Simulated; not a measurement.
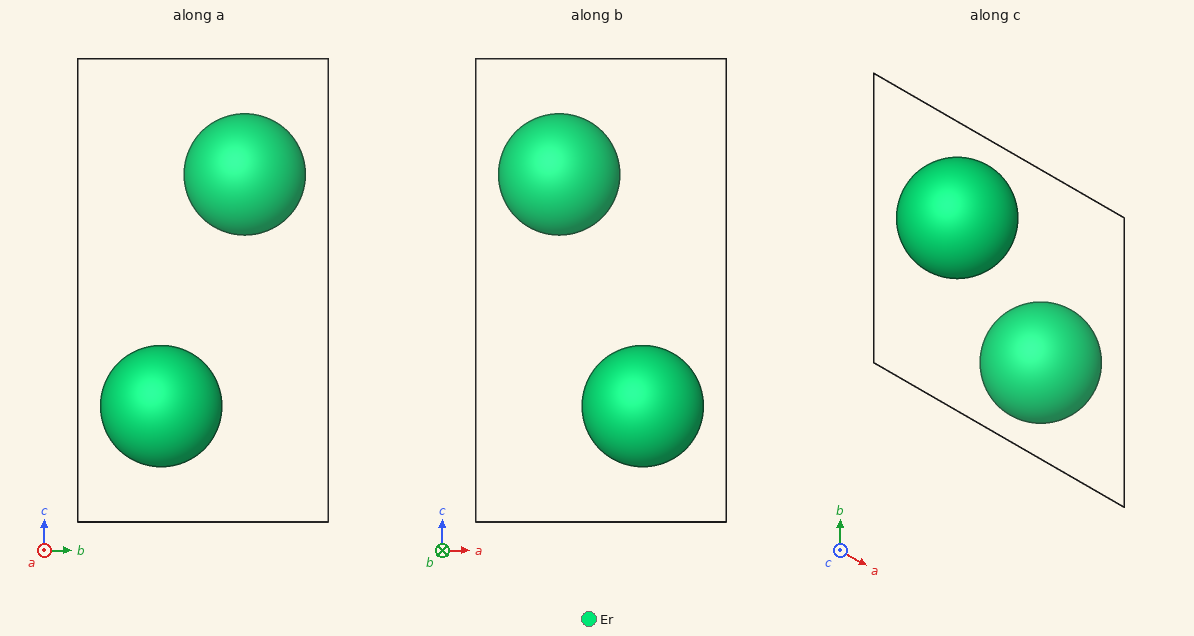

Crystal structure, spheres-only style, seen along the a axis, along the b axis and along the c axis. Thin lines show the conventional unit cell, with boundary atoms drawn in all their periodic places.

Lattice parameters: a = 3.6774 Å, b = 3.6774 Å, c = 5.8881 Å, α = 90.000°, β = 90.000°, γ = 120.000°.

**Give the structure in the form of a CIF with its space group and independent sites.**

```cif
data_structure
_symmetry_space_group_name_H-M 'P 63/m m c'
_symmetry_Int_Tables_number 194
_cell_length_a 3.6774
_cell_length_b 3.6774
_cell_length_c 5.8881
_cell_angle_alpha 90.000
_cell_angle_beta 90.000
_cell_angle_gamma 120.000
_cell_volume 68.96
loop_
_atom_site_label
_atom_site_type_symbol
_atom_site_symmetry_multiplicity
_atom_site_Wyckoff_symbol
_atom_site_fract_x
_atom_site_fract_y
_atom_site_fract_z
_atom_site_occupancy
Er1 Er 2 d 0.3333 0.6667 0.7500 1
```

Origin of the cell: the standard structure of this element. It is drawn as it came out of a relaxation with the program, DFT PBE, scalar-relativistic, plane waves, PAW.

Timing: a run of the PBE cell relaxation behind this (2 atoms in its input) took 3.8 min on 2 threads (processor not recorded). The program was a development build.
